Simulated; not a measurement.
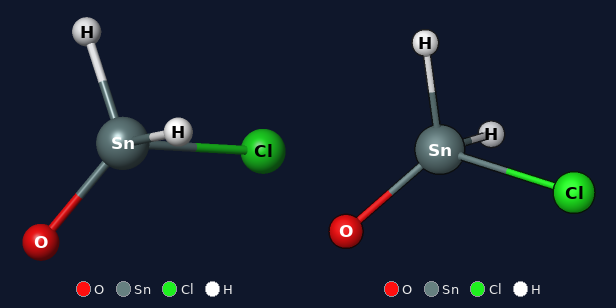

Both panels show the same species.

State: charge −1, singlet. Computed geometry: PBE0-D4/def2-TZVPD optimisation. No frequency run is at hand to confirm it as a minimum.

### Count the atoms of each element.

ClH₂OSn⁻, 5 atoms: 1 chlorine, 2 hydrogen, 1 oxygen and 1 tin.

### How many sets of symmetry-equivalent atoms are there?

4: 1 O, 1 Sn, 1 Cl, 2 H.

### Give the symmetry (Schoenflies symbol).

Cs.

### How many bonds of each kind are drawn?

2 Sn–H, 1 O–Sn, 1 Cl–Sn. Sticks follow a distance rule.

Timing: the PBE0-D4/def2-TZVPD run behind this (5 atoms in its input) needed 16 s of wall time on 2 threads of Arm Neoverse V2. The host was shared with other jobs. The program was a development build.
